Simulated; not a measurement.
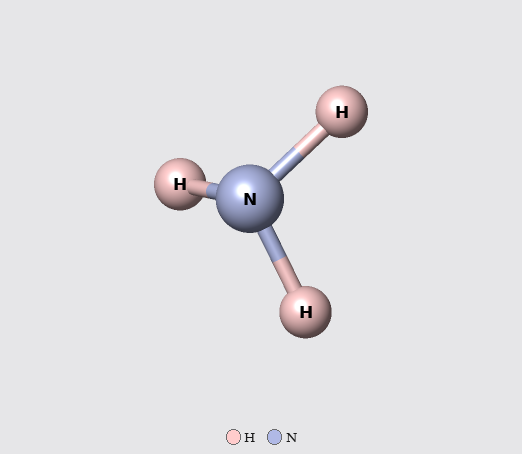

Harmonic vibrations computed with RKS PBE0-D4/def2-TZVP at a stationary point of the same level.

### Is this a minimum or a saddle point?

A minimum: no imaginary frequency, and the lowest mode lies at 1031 cm⁻¹.

### How many vibrational modes are there, and where do they lie?

6 modes: 1031, 1670, 1670, 3502, 3631, 3631 cm⁻¹.

The PBE0-D4/def2-TZVP vibrational analysis behind this (4 atoms in its input) took 1.2 s (wall time) on 4 threads (processor not recorded). The program was a development build.
